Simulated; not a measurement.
Input

```
crystal:
  periodic: [false, false, false]
  atoms:
    - { symbol: W, position_ang: [-0.167221, -0.038919, -0.450473] }
    - { symbol: H, position_ang: [0.94469, -0.079345, 2.24522] }
    - { symbol: H, position_ang: [1.521246, 0.181861, 1.917136] }
    - { symbol: H, position_ang: [0.73267, 1.433394, -0.474078] }
    - { symbol: H, position_ang: [-1.741039, 0.158393, 0.150619] }
    - { symbol: F, position_ang: [0.561588, -1.708026, -0.557941] }
    - { symbol: H, position_ang: [-0.952234, -0.077358, -1.930782] }
basis:
  gaussian: { orbitals: def2-TZVP }
hamiltonian:
  xc: b3lyp
  dispersion: d4
relax:
  f_tol: 0.03
  max_steps: 50
output:
  orbitals: {}
```

Run with:

```sh
dft run input.yaml --threads 4 --pin off --max-ram 5120MiB --backend cpu --events-out ev --progress --plain --runs-dir out
```

The fields are those of the run's last geometry, not of the input's.

Core potentials replace the inner electrons of W.

Theory: RKS B3LYP-D4/def2-TZVP.

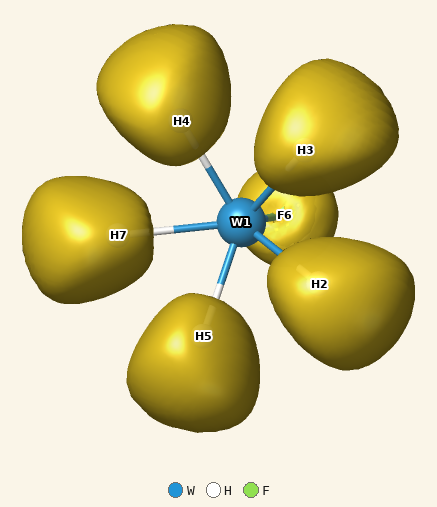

FH5W. Isosurface of the ELF at 0.8 (yellow), seen at an oblique angle. Core shells and regions of very low density are left out.

Q: Describe the localisation domains.

A: At this value the surface marks out five regions around hydrogen nuclei and one region wrapped around F (its valence shell).

Values along some short contacts:
W–F (1.83 Å): the ELF peaks at about 0.85 in the valence shell of F, 0.5 Å from its nucleus, and drops to about 0.20 between the two atoms. W–H (1.69 Å): the ELF climbs to about 1 towards the hydrogen.

Timing: the B3LYP-D4/def2-TZVP relaxation behind this (7 atoms in its input) took 11 s (wall time) on 4 threads of Arm Neoverse V1, with a peak memory of 0.17 GiB. The host was shared, so the time is rough. The program was a development build.
